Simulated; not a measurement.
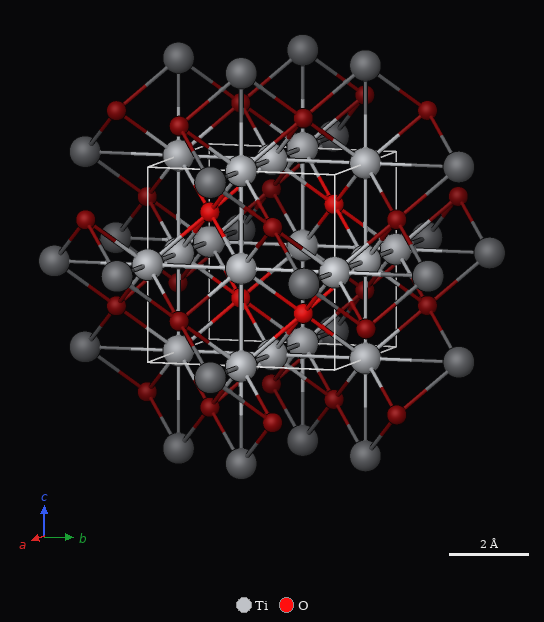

*The structure as given in the input (ball-and-stick view of the cell of the calculation, seen slightly off an axis; neighbours outside the cell are drawn fainter).*

Near neighbours in the crystal (not all of them lie inside the picture): Ti has 4 O at 2.18 Å and 4 Ti at 2.51 Å; O has 6 Ti at 2.18 Å.

**Ti$_{3}$O$_{2}$: single-point calculation**

Ti$_{3}$O$_{2}$ (10 atoms in the cell), computed with DFT, RPBE, plane waves, PAW, no spin polarisation.

The structure was made by swapping elements on the sites of another compound; it need not be a known phase.

Input file:
```yaml
crystal:
  lattice:
    - [5.0240624434, 0.0, 0.0]
    - [0.0, 5.0240624434, 0.0]
    - [0.0, 0.0, 5.0240624434]
  atoms:
    - { symbol: Ti, position: [0.0, 0.5, 0.5] }
    - { symbol: Ti, position: [0.0, 0.5, 0.0] }
    - { symbol: Ti, position: [0.5, 0.0, 0.5] }
    - { symbol: Ti, position: [0.0, 0.0, 0.5] }
    - { symbol: Ti, position: [0.5, 0.0, 0.0] }
    - { symbol: Ti, position: [0.5, 0.5, 0.0] }
    - { symbol: O, position: [0.25, 0.25, 0.25] }
    - { symbol: O, position: [0.25, 0.75, 0.75] }
    - { symbol: O, position: [0.75, 0.75, 0.25] }
    - { symbol: O, position: [0.75, 0.25, 0.75] }
kpoints:
  mp_grid: { grid: [8, 8, 8] }
hamiltonian:
  xc: rpbe
scf:
  occupations: { method: gaussian, width: 0.1 }
  n_extra_bands: 8
output:
  forces: true
  eigenvalues: true
  stress: true
```

Run on 1 thread of Arm Neoverse N1, 60 GiB of memory available, shared host.

Launched with:
```bash
dft run input.yaml --threads 1 --pin off --max-ram 2560MiB --backend cpu --events-out ev --progress --plain --runs-dir out
```

Log:
```
scf.n_extra_bands = 8 over 48 filled bands (N_el = 96.0): the run solves 56 bands
Engine: dft, aarch64-unknown-linux-gnu
Pseudopotentials: kind: paw
Pseudopotential: Ti, paw, valence charge 12, recommended cutoff 420 eV (normal), Ti.paw
Pseudopotential: O, paw, valence charge 6, recommended cutoff 420 eV (normal), O.paw
Functional definition: RPBE
  parameter kappa = 0.804
  parameter beta = 0.06672455060314922
  exchange = rpbe_x(kappa = kappa, mu = beta*pi^2/3)
  correlation = pbe_c(beta = beta)
Crystal: 10 atoms, lattice volume = 126.813 Å³
Basis set: ecut = 420 eV, 2517 PW (Γ), exchange–correlation on 72×72×72 points (8 copies of the dense FFT grid, shifted against one another)
Bands: 56, of which v1, the nominal top of the filled ones, is band 48 counted from 1 (47 counted from 0)
Symmetry: 48 space group operations
Space group: Pn-3m (ITA 224), of the structure as read, at distance tolerance 5.0e-5 Å
k-points: 35 of 512
Non-local potential: Ti, projectors of the file, l = 0: 3, l = 1: 2, l = 2: 3, l = 3: 1
Non-local potential: O, projectors of the file, l = 0: 2, l = 1: 2, l = 2: 1
PAW form: soft (Blöchl's): semilocal exchange-correlation on the pseudo side does not see the compensation charge
PAW frozen core: Ti, regenerated for the run's functional, and the local potential with it (the file was generated under x = pbe(κ = 0.804, μ = 0.2195149727645171), c = pbe(β = 0.06672455060314922))
PAW frozen core: O, regenerated for the run's functional, and the local potential with it (the file was generated under x = pbe(κ = 0.804, μ = 0.2195149727645171), c = pbe(β = 0.06672455060314922))
PAW one-centre angular grid: Ti, 590 points (default); XC on 64 Gauss nodes
PAW one-centre angular grid: O, 110 points (default); XC on 64 Gauss nodes
Initial density: superposition of atomic densities (neutral atoms: chi_scale 0, normalization atom), corrected by the library's trained network
Initial wavefunctions: pseudopotential atomic-orbital guess
Functional: x = rpbe, c = pbe(β = 0.06672455060314922)
SCF iter   1: F=—  HF=-17304.476485 eV  |F-HF|=—  |Δ(HF+E_count)|=         —  Δρ=1.22e-2  dr2=1.85e-1  ethr=1.77e-3  ⟨swp⟩=5.4  Hψ=7472  notcnv=0
preconditioner: auto → LDOS  [metal: Δε(μ)=0.024 eV  Ē_g=8.197 eV  σ=0.100 eV  W_gap=0.13  n_scr=32 (ndim 8)  ℏωp=22.8 eV  f_vac=0.010  D(μ)=8.47/eV (n_scr^D=80)  β→1.0]
SCF iter   2: F=—  HF=-17304.451402 eV  |F-HF|=—  |Δ(HF+E_count)|=   2.51e-2  Δρ=2.48e-3  dr2=5.82e-3  ethr=1.92e-4  ⟨swp⟩=2.0  Hψ=3171  notcnv=0  defer=62
SCF iter   3: F=—  HF=-17304.454136 eV  |F-HF|=—  |Δ(HF+E_count)|=   2.73e-3  Δρ=1.28e-3  dr2=1.67e-3  ethr=6.06e-6  ⟨swp⟩=2.2  Hψ=3539  notcnv=0  defer=62
SCF iter   4: F=—  HF=-17304.453798 eV  |F-HF|=—  |Δ(HF+E_count)|=   3.38e-4  Δρ=4.03e-4  dr2=2.29e-4  ethr=1.74e-6  ⟨swp⟩=2.2  Hψ=3542  notcnv=0  defer=62
SCF iter   5: F=—  HF=-17304.453833 eV  |F-HF|=—  |Δ(HF+E_count)|=   3.56e-5  Δρ=1.43e-4  dr2=2.92e-5  ethr=2.39e-7  ⟨swp⟩=3.0  Hψ=3957  notcnv=0  defer=62
SCF iter   6: F=—  HF=-17304.453183 eV  |F-HF|=—  |Δ(HF+E_count)|=   6.51e-4  Δρ=5.74e-5  dr2=3.80e-6  ethr=3.04e-8  ⟨swp⟩=2.1  Hψ=2802  notcnv=0  defer=62
SCF iter   7: F=-17304.453183 eV  HF=-17304.453183 eV  |F-HF|=9.90e-9  |Δ(HF+E_count)|=   3.57e-7  Δρ=8.37e-6  dr2=5.93e-8  ethr=1.04e-10  ⟨swp⟩=10.9  Hψ=9917  notcnv=0
SCF 1 converged in 7 iterations: F = -17304.453183 eV  dr2 = 5.93e-8
  greatest PAW one-centre occupation: 0.999 electrons in one spin orbital (limit 2), on the Ti atom at site 5 (counted from 0), in its partial waves of l = 0
SCF converged after 7 iterations
Free energy (F): -17304.453183 eV
Harris-Foulkes:  -17304.453183 eV  (|F-HF|=9.90e-9)
Internal energy: -17304.408365 eV  (E = F + TS)
E sigma→0 (E₀):  -17304.430774 eV
Entropy (-TS):   -0.044817 eV (-4.482 meV/atom)
Fermi energy:    13.821874 eV
--- Per-component energies (eV) ---
  E_band       = -907.547055
  E_kinetic    = 2357.748024
  E_local      = -6653.385412  (includes V_loc(G=0)·N_el)
  E_nonlocal   = 240.913492
  E_hartree    = 2718.135682
  E_xc         = -886.882385
  E_vxc        = -1115.416600  (∫ρ·V_xc dr)
  E_paw        = -6955.401533  (= ΣΔE_a)
  E_vpaw       = -1173.682619  (= ΣTr[D̂ρ^β])
  E_aug_tail   = 0.010392  (compensation charges beyond the density's cutoff)
  E_ewald      = -8125.149400
  E_core_change = -0.397224  (= ΣΔE_core)
  E_smearing   = -0.044817  (= −TS)
  E_closure    = 0.000000  (closes the sum)
  Σ components = -17304.453183   (vs F -17304.453183, Δ=0.00e0)
--- Forces (eV/Å), atoms counted from 1 ---
  atom   1  Ti     0.00000000     0.00000000     0.00000000
  atom   2  Ti     0.00000000     0.00000000     0.00000000
  atom   3  Ti     0.00000000     0.00000000    -0.00000000
  atom   4  Ti     0.00000000     0.00000000     0.00000000
  atom   5  Ti     0.00000000     0.00000000    -0.00000000
  atom   6  Ti     0.00000000     0.00000000     0.00000000
  atom   7  O      0.00000000     0.00000000     0.00000000
  atom   8  O      0.00000000     0.00000000    -0.00000000
  atom   9  O      0.00000000     0.00000000     0.00000000
  atom  10  O      0.00000000    -0.00000000     0.00000000
  max |Σ_I F_I| component: 1.73e-18 eV/Å
--- Stress (GPa, compression-positive) ---
        4.258661       0.000000       0.000000
        0.000000       4.258661       0.000000
        0.000000       0.000000       4.258661
  P = ⅓ Tr σ = 4.2587 GPa (42.587 kbar)
--- Band table (eV; the first three rows and the last of 35) ---
  k-point 0: bands = ["-43.6643", "-43.5506", "-43.5506", "-43.3474", "-43.3474", "-43.2555", "-20.4176", "-20.4176", "-20.4176", "-20.3092", "-20.3092", "-20.3092", "-19.8494", "-19.8494", "-19.8494", "-19.7971", "-19.7971", "-19.7971", "-19.0495", "-19.0495", "-19.0495", "-19.0494", "-19.0494", "-19.0494", "-6.8938", "-6.4458", "-6.4458", "-6.4458", "6.2818", "6.2818", "6.7089", "6.7089", "6.7089", "6.7522", "7.6874", "7.6874", "7.6874", "8.4166", "8.4166", "8.4166", "11.5409", "11.5409", "11.5409", "11.7283", "11.7283", "11.9182", "12.0962", "12.8430", "13.9825", "13.9825", "15.5637", "15.5637", "15.5637", "15.8208", "15.8208", "15.8208"]
  k-point 1: bands = ["-43.6589", "-43.5537", "-43.5430", "-43.3553", "-43.3451", "-43.2604", "-20.4132", "-20.4132", "-20.3739", "-20.3100", "-20.3100", "-20.2638", "-19.8519", "-19.8500", "-19.8500", "-19.7999", "-19.7999", "-19.7938", "-19.1007", "-19.1002", "-19.0502", "-19.0502", "-19.0495", "-19.0495", "-6.8739", "-6.4603", "-6.4451", "-6.4451", "6.2718", "6.3460", "6.6528", "6.7453", "6.7453", "6.7964", "7.6427", "7.6611", "7.6611", "8.3335", "8.3964", "8.3964", "11.6042", "11.6042", "11.6442", "11.7627", "11.8244", "12.1129", "12.1356", "12.9379", "13.9734", "13.9931", "15.4158", "15.4158", "15.5660", "15.7401", "15.7401", "15.7670"]
  k-point 2: bands = ["-43.6439", "-43.5631", "-43.5214", "-43.3777", "-43.3383", "-43.2737", "-20.4016", "-20.4016", "-20.3128", "-20.3128", "-20.2516", "-20.1336", "-19.8607", "-19.8509", "-19.8509", "-19.8074", "-19.8074", "-19.7812", "-19.2437", "-19.2429", "-19.0514", "-19.0514", "-19.0501", "-19.0501", "-6.8187", "-6.5026", "-6.4433", "-6.4433", "6.2457", "6.5185", "6.5232", "6.8467", "6.8467", "6.9377", "7.5121", "7.5818", "7.5818", "8.1111", "8.3500", "8.3500", "11.7663", "11.7663", "11.8593", "11.9059", "12.0543", "12.2107", "12.6361", "13.2445", "13.9512", "14.0787", "15.1652", "15.1652", "15.4187", "15.4187", "15.5719", "15.6252"]
  k-point 34: bands = ["-43.4551", "-43.4551", "-43.4551", "-43.4547", "-43.4547", "-43.4547", "-19.9847", "-19.8893", "-19.8213", "-19.8213", "-19.7978", "-19.7978", "-19.7806", "-19.7806", "-19.7806", "-19.7218", "-19.7218", "-19.7218", "-19.6896", "-19.6896", "-19.6896", "-19.6647", "-19.6647", "-19.6647", "-6.5348", "-6.5348", "-6.5348", "-6.5050", "6.7117", "6.7117", "6.7117", "7.0841", "7.0841", "7.0841", "7.2035", "7.2035", "7.2347", "8.0523", "8.0523", "8.0523", "12.9253", "13.6249", "13.6249", "13.6249", "13.7374", "13.7374", "13.7374", "14.1126", "14.1126", "14.1126", "14.3516", "14.3516", "14.7385", "14.7385", "14.7385", "15.0354"]
```

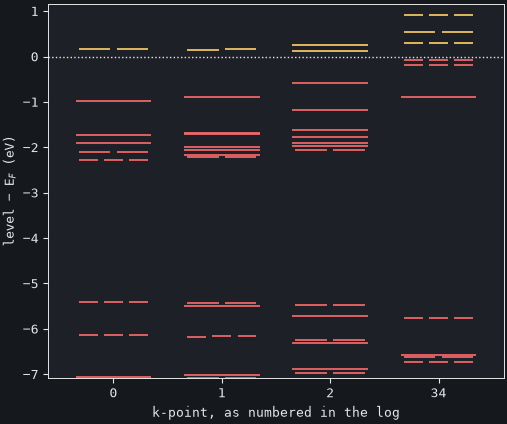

*Kohn–Sham levels near the Fermi level (dotted) at the few k-points that the log prints; levels within 0.02 eV of each other stand side by side.*

The system is metallic on the full mesh.

Results in brief:

```csv
quantity,value
outcome,converged
space group (tolerance 0.01 Å),Pn-3m (224)
electrons treated,96
free energy,−17304.4532 eV
Fermi energy,13.822 eV
gap on the k-point mesh,none (metallic)
pressure,4.26 GPa
largest force (length of the vector),under 0.001 eV/Å
wall time,34 s
peak memory,0.47 GiB
```

Settings chosen away from the usual ones: hamiltonian.xc set to rpbe (from pbe); scf.n_extra_bands set to 8; basis.ecutwfc removed.
